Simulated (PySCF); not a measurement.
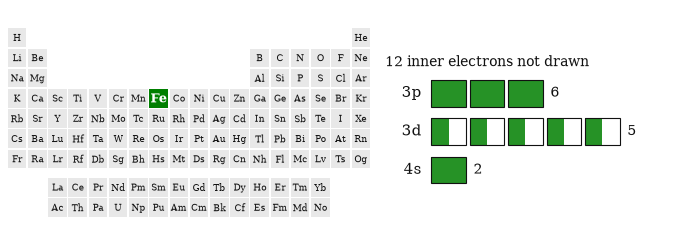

Left, the place of iron in the periodic table; right, the outer shells of the nominal configuration: a box for each of the 2l + 1 orbitals, shaded by the share of the shell that is filled, with the electron count at the right.

## Atomic calculation, with input and output: Fe⁺

System: Fe⁺, configuration 1s2 2s2 2p6 3s2 3p6 3d5 4s2, multiplicity 6.
Method: unrestricted PBE0, aug-cc-pVTZ-DK, spin-free X2C-1e, Gaussian nucleus (PySCF).

The input:
```python
from pyscf import gto, scf, dft, mp, cc
import basis_set_exchange as bse
mol = gto.M(atom="Fe 0 0 0", charge=1, spin=5, symmetry="D2h",
            basis=gto.basis.parse(bse.get_basis("aug-cc-pVTZ-DK", elements=["Fe"], fmt="nwchem")),
            nucmod="G")
mf = dft.UKS(mol, xc="PBE0").sfx2c1e()
mf.irrep_nelec = {'Ag': (6, 4), 'B1g': (1, 0), 'B2g': (1, 0), 'B3g': (1, 0), 'B1u': (2, 2), 'B2u': (2, 2), 'B3u': (2, 2)}
mf.kernel()
```

The script is an equivalent of what the driver set up; the driver started from orbitals of its own, so the log can be shorter than this script's would be, and it computed the properties (radii, ⟨L²⟩, response) afterwards. It held the occupations shell by shell, which the script's counts by irreducible representation don't always enforce.

Log (extracts):
```
damping factor = 0
level_shift factor = 0
DIIS = <class 'pyscf.scf.diis.CDIIS'>
diis_start_cycle = 1
diis_space = 10
diis_damp = 0
SCF conv_tol = 1e-09
SCF conv_tol_grad = None
number electrons alpha = 15  beta = 10
XC functionals = PBE0
    C. Adamo and V. Barone.,  J. Chem. Phys. 110, 6158 (1999)
    M. Ernzerhof and G. E. Scuseria.,  J. Chem. Phys. 110, 5029 (1999)
cycle= 1 E= -1271.98609163766  delta_E= -0.00797  |g|= 0.0279  |ddm|= 0.692
cycle= 2 E= -1271.98617503711  delta_E= -8.34e-05  |g|= 0.0221  |ddm|= 0.148
cycle= 3 E= -1271.98625995933  delta_E= -8.49e-05  |g|= 0.00245  |ddm|= 0.0436
cycle= 4 E= -1271.98626102296  delta_E= -1.06e-06  |g|= 3.44e-05  |ddm|= 0.00942
cycle= 5 E= -1271.98626102329  delta_E= -3.24e-10  |g|= 6.86e-06  |ddm|= 0.000141
converged SCF energy = -1271.98626102329  <S^2> = 8.7549703  2S+1 = 6.0016565
```

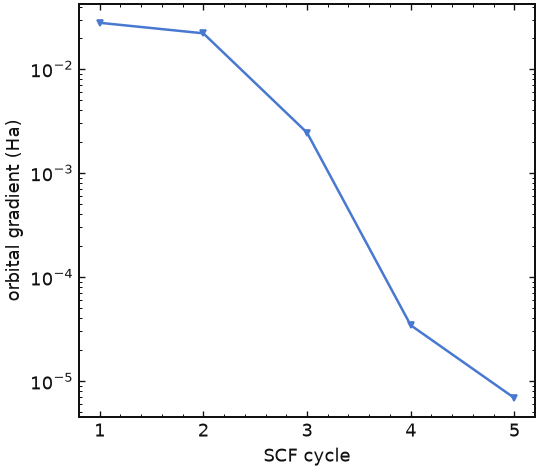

Convergence: orbital gradient against the SCF cycle. The residual falls at every step. It goes from 0.028 to 6.9×10⁻⁶ in 5 steps.

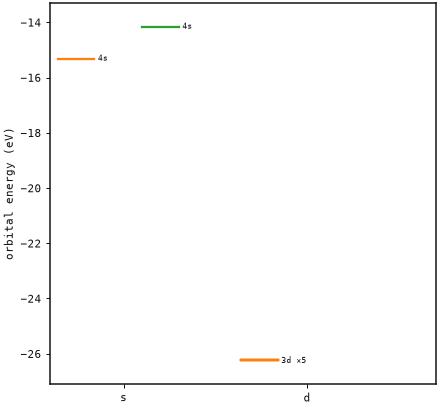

Orbital energies of the mean field, from the top down to −26.2 eV, by angular momentum, α spin at the left of each column and β at the right; ×n counts the orbitals under one label. Empty levels that the record names by l alone aren't drawn. The highest filled orbital is 4s β at −14.2 eV, the lowest empty one d β at −15.0 eV.

Summary:

```
      quantity                      value
       outcome                  converged
  total energy         −1271.9863 hartree
          ⟨S²⟩                      8.755
SCF iterations                          5
      hardware  1 CPU thread, shared host
      CPU time    1.9 s (integrals apart)
```

Notes:

The driver held the occupations shell by shell, and empty d levels lie below the filled 4s. The script shown fixes the counts by irreducible representation only, so by itself it can fall to another configuration. This is not the ground configuration of the species.
